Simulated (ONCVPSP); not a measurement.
# Pseudopotential generation for Mo

- system: molybdenum (Mo, Z = 42), core [Kr], reference valence 4d5 5s1, valence charge 6.
- method: ONCV potential, PBE, scalar-relativistic, made with ONCVPSP 4.0.1

**Input file**
```
# ATOM AND REFERENCE CONFIGURATION
# atsym  z   nc   nv     iexc    psfile
  Mo 42.00    8    2        4      upf
#
#   n    l    f
    1    0    2.00
    2    0    2.00
    2    1    6.00
    3    0    2.00
    3    1    6.00
    3    2   10.00
    4    0    2.00
    4    1    6.00
    4    2    5.00
    5    0    1.00
#
# PSEUDOPOTENTIAL AND OPTIMIZATION
# lmax
    2
#
#   l,   rc,      ep,       ncon, nbas, qcut
    0    2.65    0.00    3    8    3.00
    1    2.80    0.14    5    8    2.80
    2    2.20    0.00    4    9    5.60
#
# LOCAL POTENTIAL
# lloc, lpopt,  rc(5),   dvloc0
    4    5    2.10    6.00
#
# VANDERBILT-KLEINMAN-BYLANDER PROJECTORs
# l, nproj, debl
    0    1    2.90
    1    1    4.00
    2    2    2.90
#
# MODEL CORE CHARGE
# icmod, fcfact, rcfact
    2    0.30    0.90
#
# LOG DERIVATIVE ANALYSIS
# epsh1, epsh2, depsh
   -2.00    5.00    0.02
#
# OUTPUT GRID
# rlmax, drl
    6.00    0.01
#
# TEST CONFIGURATIONS
# ncnf
    4
# nvcnf
#   n    l    f
    2
    4    2    5.00
    5    0    0.00
#
    2
    4    2    4.00
    5    0    0.00
#
    2
    4    2    3.00
    5    0    0.00
#
    2
    4    2    5.50
    5    0    0.50
#
```

Run as:
```bash
oncvpsp.x < Mo.dat > Mo.out
```

**Output (extracts)**
```
ONCVPSP  (Optimized Norm-Conservinng Vanderbilt PSeudopotential)
scalar-relativistic version 4.0.1

#   n    l    f        energy (Ha)
    1    0    2.00    -7.2847040E+02
    2    0    2.00    -1.0288456E+02
    2    1    6.00    -9.1975058E+01
    3    0    2.00    -1.7512271E+01
    3    1    6.00    -1.3936975E+01
    3    2   10.00    -8.1208295E+00
    4    0    2.00    -2.3647141E+00
    4    1    6.00    -1.4143201E+00
    4    2    5.00    -1.3792070E-01
    5    0    1.00    -1.5018184E-01

Reference configufation results
  iterations    29
  all-electron total energy (Ha)   -4.04861934D+03

Begin loop to  construct optimized pseudo wave functions
and semi-local pseudopoentials for all angular momenta

Calculating optimized projector #   1

 for l=   0

    Fraction of norm inside rc  0.254380
    Optimizing pswf for qcut=   3.01 a_B^-1,  ecut=   4.52 Ha
    Residual kinetic energy error=  9.71D-06 Ha
 ERROR pspot:  first pseudo wave function has node,          program will stop
 ERROR pspot: try changing psp parameters for this l
```

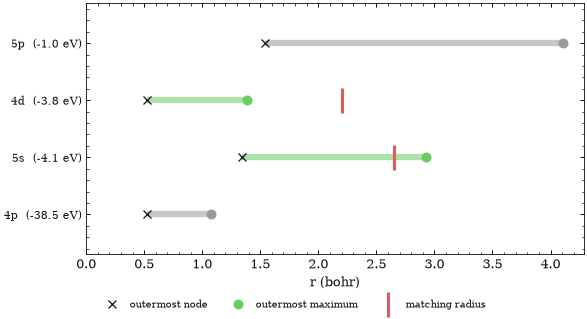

**Figure 1.** Outer shells of the all-electron reference atom: each bar runs from the outermost node (or the nucleus) to the outermost maximum of u(r); the tick is the radius chosen for the pseudo-wave. Shells without a tick have no pseudo-wave of their own. Levels, nodes and maxima are from ld1.x, scalar-relativistic.

- Radii against the shells: 5s: 2.65 bohr, between node and maximum; 4d: 2.20 bohr, outside the maximum.

**Outcome**

| quantity | value |
| --- | --- |
| outcome | ended with an error |
| hardware | 1 CPU thread, shared host |

**Diagnosis**

The generator stopped with the message “ERROR pspot: first pseudo wave function has node, program will stop”. In words: the optimised pseudo-wave of the first projector has a node, so the radial equation cannot be inverted for a potential. It was at work on the s channel when it stopped.

The ONCVPSP run behind this lasted 0.29 s of wall time on one thread (processor not recorded).
